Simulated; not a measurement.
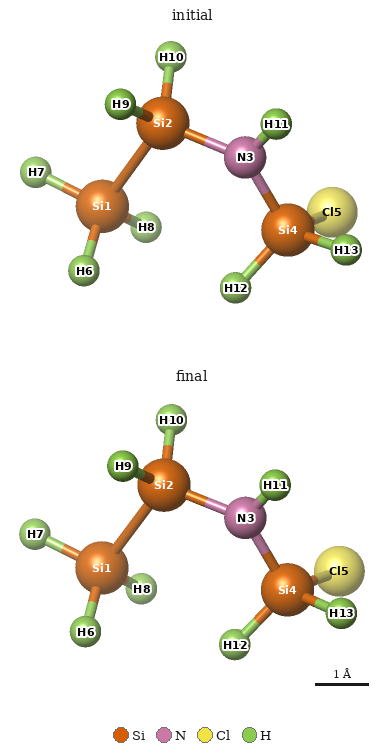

The structure of Si3NH8Cl before (top) and after (bottom) a relaxation, at one scale.

Style: ball-and-stick. Shown at a tilt.

The start comes from PBE-D4/def2-SVP.

Computed with an electronic-structure code, RKS PBE0-D4/def2-TZVP.

The input:
```yaml
crystal:
  periodic: [false, false, false]
  atoms:
    - {symbol: Si, position_ang: [0.096140, 1.910340, -0.610701]}
    - {symbol: Si, position_ang: [0.485252, -0.304541, -1.314026]}
    - {symbol: N, position_ang: [0.337469, -1.407137, 0.061388]}
    - {symbol: Si, position_ang: [-0.371348, -1.071712, 1.609873]}
    - {symbol: Cl, position_ang: [-2.465080, -1.000031, 1.572486]}
    - {symbol: H, position_ang: [1.152855, 2.385229, 0.349552]}
    - {symbol: H, position_ang: [0.120459, 2.787094, -1.835841]}
    - {symbol: H, position_ang: [-1.254509, 2.017460, 0.045140]}
    - {symbol: H, position_ang: [1.859892, -0.426313, -1.922769]}
    - {symbol: H, position_ang: [-0.501625, -0.642948, -2.405906]}
    - {symbol: H, position_ang: [0.452061, -2.404025, -0.156469]}
    - {symbol: H, position_ang: [0.083372, 0.282512, 2.061772]}
    - {symbol: H, position_ang: [0.025361, -2.160726, 2.560400]}
basis:
  gaussian: {orbitals: def2-TZVP}
hamiltonian: {xc: pbe0, dispersion: d4}
relax: {f_tol: 0.005, max_steps: 150}
```

> Summarise the run.

After 11 accepted moves (12 points after the start) the energy has fallen by 1.47 kcal/mol. The largest force component goes from 0.63 to 0.0038 eV/Å. The line search rejected the trial step at point 5 of the run, counted from 0. The atom that moves furthest after the best rigid fit is Cl5 (0.18 Å). By element the largest moves are Cl 0.18 Å, H 0.14 Å, N 0.04 Å, Si 0.04 Å. Near-neighbour distances that change, for instance: Si4–Cl5 2.095 → 2.064 Å, N3–Si4 1.736 → 1.706 Å, Si2–N3 1.769 → 1.740 Å, Si4–H12 1.498 → 1.479 Å. The run took about 5 core-minutes on a shared host.
